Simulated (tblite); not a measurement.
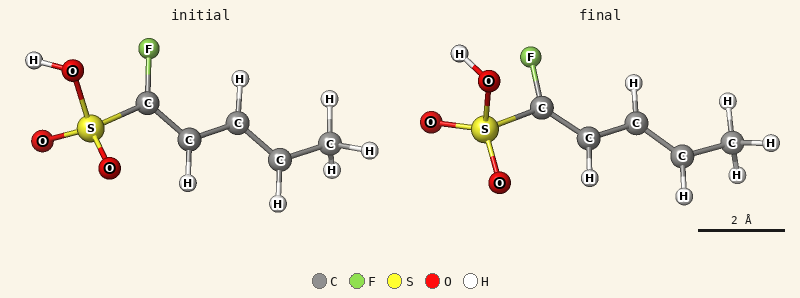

The structure of C5H7FO3S before (left) and after (right) a relaxation, at one scale.

A ball-and-stick model, seen at a tilt.

Theory: GFN2-xTB geometry optimisation, gas phase (tblite 0.8.0). 

Q: Describe what moved and what it gained.

A: After 110 geometry steps the energy has fallen by 5.76 kcal/mol. The atom that moves furthest after the best rigid fit is an H atom (0.75 Å). Largest moves by element: H 0.75 Å, O 0.67 Å, F 0.59 Å, C 0.27 Å, S 0.17 Å. Some distances before and after: C–S 1.749 → 1.784 Å, H–O 0.984 → 0.959 Å, O–S 1.452 → 1.428 Å, C–C 1.353 → 1.335 Å. Among the angles between lasting bonds that change: F–C–S 120.7° → 111.0°, C–C–H 120.7° → 114.8°, C–C–S 118.3° → 123.2°. Among other motions, groups turn about C–S by about 35°.

The GFN2-xTB geometry optimisation behind this (17 atoms in its input) took 1 s on one thread of Intel Xeon at 2.6 GHz, with a peak memory of 0.18 GiB. The host was shared with other jobs, which can slow a run.
